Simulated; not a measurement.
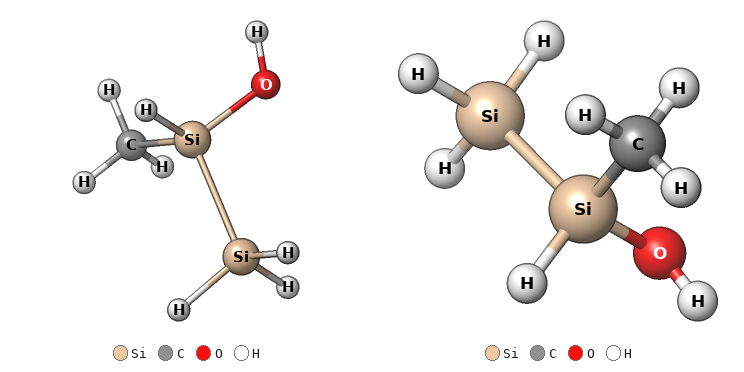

Two views of one molecule.

> Count the atoms of each element.

CH₈OSi₂, 12 atoms: 1 carbon, 8 hydrogen, 1 oxygen and 2 silicon.

> Count the bonded pairs by element.

4 Si–H, 3 C–H, 1 C–Si, 1 O–H, 1 O–Si, 1 Si–Si. Sticks follow a distance rule.

> Give the symmetry (Schoenflies symbol).

C1.

The parts below concern this one geometry. Atoms keep their numbers from picture to picture. The computed structure is the end point of a PBE0-D4/def2-TZVP optimisation.

Dipole moment

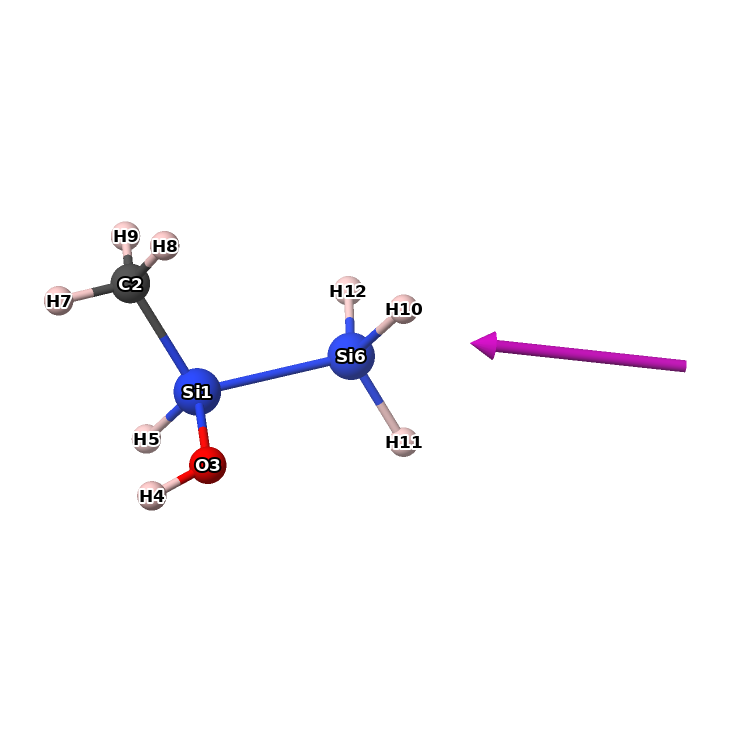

The arrow beside the molecule shows the direction of the dipole moment, from the negative to the positive end (its length means nothing). Method: RKS PBE0-D4/def2-TZVP.

> Estimate the dipole moment.

1.91 D; it points from the side of H11 to the side of H7 (the outermost atoms at the two ends).

Vibrations

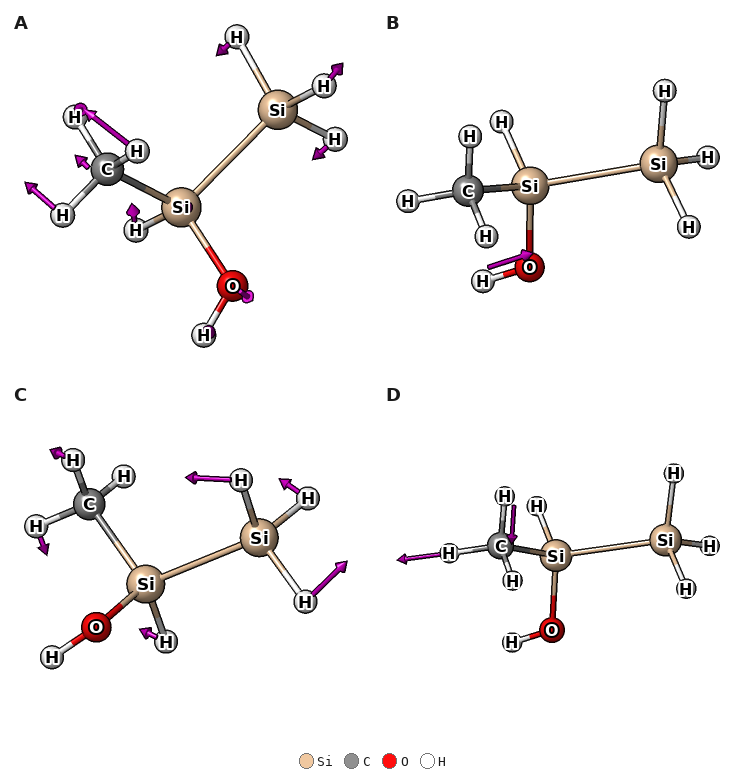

4 normal modes of one molecule or complex, as arrows. Harmonic vibrations computed with RKS PBE0-D4/def2-TZVP at a stationary point of the same level.

> Match the panels to the wavenumbers 252 cm⁻¹, 481 cm⁻¹, 3125 cm⁻¹, 3915 cm⁻¹.

A: 252 cm⁻¹, angle bending
B: 3915 cm⁻¹, O–H stretching
C: 481 cm⁻¹, H–Si–Si bending
D: 3125 cm⁻¹, out-of-phase stretching of 2 C–H bonds

Electronic properties

Method: RKS PBE0-D4/def2-TZVPP.

Computed properties:

- HOMO energy (Kohn–Sham orbital): −7.84 eV
- LUMO energy (Kohn–Sham orbital): −0.04 eV
- HOMO–LUMO gap: 7.80 eV
- dispersion correction: −20.0 kJ/mol

Timing: 3 timed runs behind this (inputs of 12 atoms) took 1.1 s to 2 min of wall time each, on 4 threads (processor not recorded). Among them: PBE0-D4/def2-TZVPP, 2.6 s; PBE0-D4/def2-TZVP vibrational analysis, 2 min. The times give a sense of scale, and aren't a controlled comparison. The program was a development build.
